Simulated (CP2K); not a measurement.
**PM6 run of CH2F3Si− (SMILES FC(F)(F)[SiH2-])**

We compute energy and forces of CH2F3Si−. 

Program for the calculation: CP2K 2026.2.

3 further runs of the same task are left out: 1 that didn't finish, 2 set aside as unsound or not needed.

**1. Starting point**

CH2F3Si−: 7 atoms, total charge -1, spin state singlet. SMILES: `FC(F)(F)[SiH2-]`. The shape is that of a GFN2-xTB optimisation.

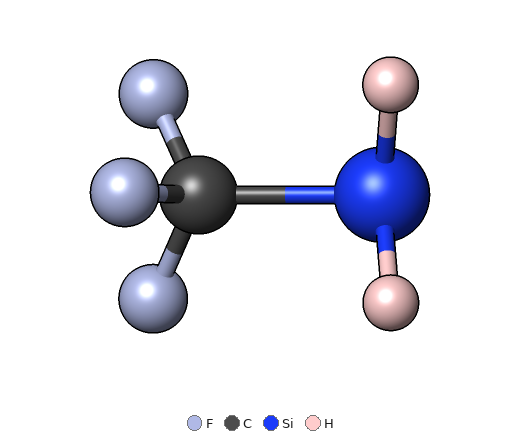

Viewed from a chosen angle; fluorine light blue, carbon dark grey, silicon blue, hydrogen pink.

**2. Energy and forces at PM6**

The input, molecule.xyz:

```xyz
7

F     -0.076110    -0.836590     1.625890
C      0.211320    -0.564140     0.313850
F      0.187870    -1.794510    -0.287750
F      1.560150    -0.256110     0.346720
Si    -1.019360     0.701880    -0.487250
H     -0.560900     1.891460     0.260200
H     -0.302970     0.858000    -1.771660
```

The input, gas.inp:

```
&GLOBAL
 PROJECT_NAME gas
 RUN_TYPE ENERGY_FORCE
 PRINT_LEVEL MEDIUM
&END GLOBAL

&FORCE_EVAL
 METHOD QS
 &DFT
  CHARGE -1
  &QS
   METHOD PM6
   EPS_DEFAULT 1.0E-14
   &SE
    &COULOMB
     CUTOFF [angstrom] 50
     RC_RANGE [angstrom] 0
    &END COULOMB
    &EXCHANGE
     CUTOFF [angstrom] 50
     RC_RANGE [angstrom] 0
    &END EXCHANGE
   &END SE
  &END QS
  &POISSON
   PERIODIC NONE
   POISSON_SOLVER ANALYTIC
  &END POISSON
  &SCF
   SCF_GUESS CORE
   EPS_SCF 1.0E-06
   MAX_SCF 95
   ADDED_MOS 8
   MAX_DIIS 8
   &DIAGONALIZATION
    ALGORITHM STANDARD
   &END DIAGONALIZATION
   &MIXING
    METHOD DIRECT_P_MIXING
    ALPHA 0.4
   &END MIXING
  &END SCF
  &PRINT
   &MOMENTS
    PERIODIC F
    REFERENCE COM
    MAX_MOMENT 1
   &END MOMENTS
   &MO ON
    ENERGIES T
    OCCUPATION_NUMBERS T
    NDIGITS 6
    &EACH
     QS_SCF 0
    &END EACH
    ADD_LAST NUMERIC
   &END MO
   &HIRSHFELD OFF
   &END HIRSHFELD
  &END PRINT
 &END DFT
 &SUBSYS
  &CELL
   ABC 12.6 13.7 13.4
   PERIODIC NONE
  &END CELL
  &TOPOLOGY
   COORD_FILE_NAME molecule.xyz
   COORD_FILE_FORMAT XYZ
   &CENTER_COORDINATES
   &END CENTER_COORDINATES
  &END TOPOLOGY
 &END SUBSYS
 &PRINT
  &FORCES ON
  &END FORCES
 &END PRINT
&END FORCE_EVAL
```

Command:

```sh
$ OMP_NUM_THREADS=1 cp2k.psmp -i gas.inp -o gas.out
```

Log:

```text
CP2K| version string:                                       CP2K version 2026.2
[...]
 GLOBAL| Method name                                                        CP2K
[...]
 GLOBAL| Run type                                                   ENERGY_FORCE
[...]
                             - Atoms:                                          7
[...]
                             - Spherical basis functions:                     27
[...]
 Number of electrons:                                                         32
[...]
     1 P_Mix/Diag. 0.40E+00    0.0     1.99743246       -54.6117442853 -5.46E+01
[...]
    28 DIIS/Diag.  0.19E-06    0.0     0.00000091       -60.1765021059 -2.69E-11
  *** SCF run converged in    28 steps ***
  Core-core repulsion energy [eV]:                           2283.63144487224281
  Core Hamiltonian energy [eV]:                             -2751.39925349887244
  Two-electron integral energy [eV]:                        -2339.43617864113730
  Electronic energy [eV]:                                   -3921.11734281944064
  Total energy [eV]:                                        -1637.48589794719851
  Atomic reference energy [eV]:                              1629.68339792513598
  Heat of formation [kcal/mol]:                              -179.92993922297958
[...]
 SE_DIPOLE| Moment [Debye]         -3.42976054       1.50404578      -1.19817595
 SE_DIPOLE| Derivative [a.u.]       0.00000000       0.00000000       0.00000000
 ENERGY| Total FORCE_EVAL ( QS ) energy [hartree]            -60.176502105852961
 FORCES| Atomic forces [hartree/bohr]
 FORCES|   Atom     x               y               z               |f|
 FORCES|      1  1.29894298E-02 -4.52525796E-03 -1.56987481E-02   2.08723247E-02
 FORCES|      2  1.67612871E-02 -1.29350277E-02  9.22248395E-03   2.30935034E-02
 FORCES|      3  8.72495917E-03  1.07048149E-02  1.52277164E-02   2.05572693E-02
 FORCES|      4 -2.01942512E-02 -1.46566889E-02  4.46664939E-03   2.53491079E-02
 FORCES|      5 -3.14117865E-02  3.79802841E-03 -6.24308235E-03   3.22506035E-02
 FORCES|      6  4.97994768E-03  1.54694018E-02  9.38748735E-03   1.87677167E-02
 FORCES|      7  8.15041397E-03  2.14472953E-03 -1.63625066E-02   1.84054539E-02
 FORCES| Sum     8.60422844E-16 -7.21644966E-16  6.14092110E-16
 FORCES| Total atomic force                                       1.27992502E-15
[...]
```

Run time: 0.48 s. Hardware: 1 thread of Arm Neoverse N1, shared host; peak memory 0.14 GiB.

**3. Summary of results**

Level: PM6.

| quantity | value |
| --- | --- |
| total energy | -60.17650 Eh |
| HOMO energy | -3.00 eV |
| LUMO energy | 3.73 eV |
| HOMO–LUMO gap | 6.73 eV |
| heat of formation at this unrelaxed shape | -179.9 kcal/mol |
| largest force on an atom | 1.658 eV/Å |

What this shows: The largest force is 1.66 eV/Å: the shape isn't a stationary point for this species at this level.
